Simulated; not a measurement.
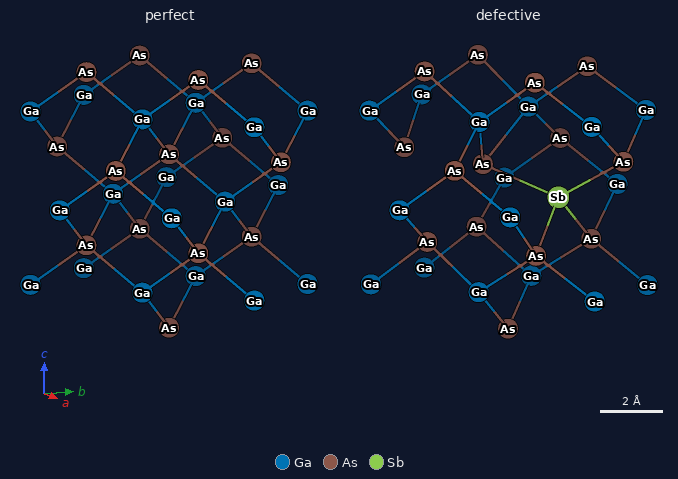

Left: perfect GaAs. Right: the same region with a pair of point defects, after relaxing the atoms in a supercell of 64 sites. Style: ball-and-stick. Shown: the atoms within 5.3 Å of one point, slightly off an axis.

Level of theory: DFT, PBEsol, PAW, plane waves. Set-up: plane-wave cutoff 420 eV; k-point mesh 1 × 1 × 1; mesh shifted by (0.25, 0.25, 0.25); no spin polarisation. Fermi-Dirac smearing of 0.01 eV. A uniform background neutralises the charged cell. The axes drawn are those of the host's conventional cell.

Which defect is it?

Answer. A gallium atom is replaced by antimony and a gallium atom is taken out (a vacancy), the two sites 4.0 Å apart.

The charge state of the cell is +1.

What does the relaxation do around it?

Answer. In the host the Ga atom has 4 As at 2.45 Å; the Sb atom ends with 4 As at 2.64 to 2.85 Å. Around the empty Ga site the host had 4 As at 2.45 Å; after relaxation the nearest atoms are 1 As at 1.52 Å. Of the host's atoms, an arsenic atom moves furthest from its site, by 0.97 Å. The Sb atom itself moves 0.23 Å from where it was put.

Limits of the set-up: the cell is charged, on a uniform background, and energies carry no finite-size correction.

Run time: the PBEsol relaxation behind this (63 atoms in its input) took 9.9 s (wall time) on one NVIDIA GB200 GPU, with 8 threads of Arm Neoverse V2. Launch command: `dft run in.yaml --threads 8 --pin off --max-ram 118750MiB --runs-dir r --events-out ev --progress --plain --backend cuda --devices 0, --max-vram 170GiB`. The machine was shared, and the program was a development build.
